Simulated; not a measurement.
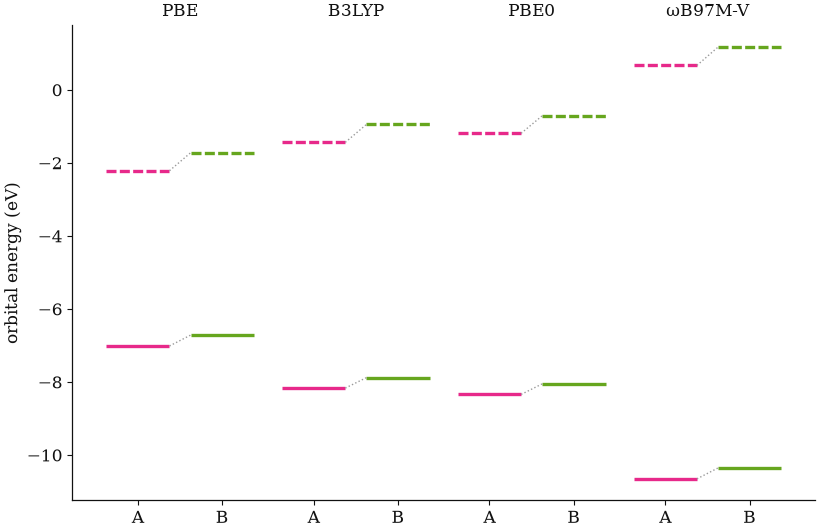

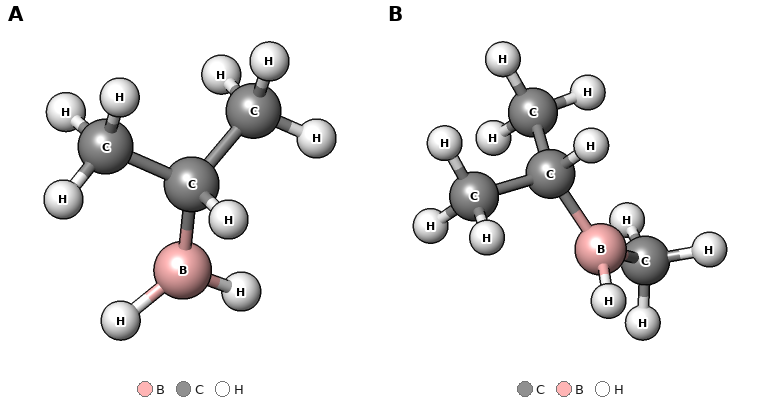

One change: A, C₃H₉B (SMILES BC(C)C), becomes B, C₄H₁₁B (SMILES CBC(C)C). H on B is replaced by CH₃. HOMO (solid) and LUMO (dashed) computed in def2-TZVPP at PBE0-D4/def2-TZVP geometries, both minima by their frequencies, gas phase. Empty levels above zero depend strongly on the basis.

**What does the change do to HOMO and LUMO?**

PBE: the HOMO rises by 0.30 eV, the LUMO rises by 0.49 eV, and the separation goes from 4.80 to 4.99 eV. B3LYP: the HOMO rises by 0.29 eV, the LUMO rises by 0.49 eV, and the separation goes from 6.73 to 6.93 eV. PBE0: the HOMO rises by 0.29 eV, the LUMO rises by 0.48 eV, and the separation goes from 7.15 to 7.34 eV. ωB97M-V: the HOMO rises by 0.30 eV, the LUMO rises by 0.50 eV, and the separation goes from 11.32 to 11.52 eV.

**Do the functionals agree on the effect?**

They agree on the direction for both levels; the HOMO shift lies between 0.29 and 0.30 eV and the LUMO shift between 0.48 and 0.50 eV, while the separations themselves differ by up to 6.5 eV between functionals.

Note: one conformer of each flexible molecule.
